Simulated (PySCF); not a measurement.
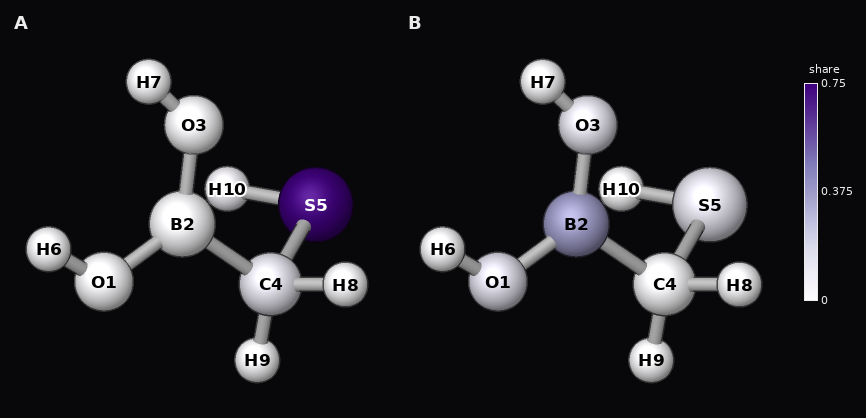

Each panel colours the atoms by their Löwdin share in one orbital (up to four of the largest shares; other atoms are shown as zero). Geometry: a frame of a GFN2-xTB molecular-dynamics simulation, not a minimum. Computed with PBE0/def2-SVPD (PySCF 2.14.0).

### The panels show the HOMO, LUMO, in some order. Which is which?

A: HOMO, −6.45 eV; S5 0.75, C4 0.11, H10 0.06
B: LUMO, −0.38 eV; B2 0.36, O1 0.14, S5 0.12, O3 0.11

Cost: the TDDFT PBE0/def2-SVPD run behind this (10 atoms in its input) took 30 s of wall time on one thread (processor not recorded).
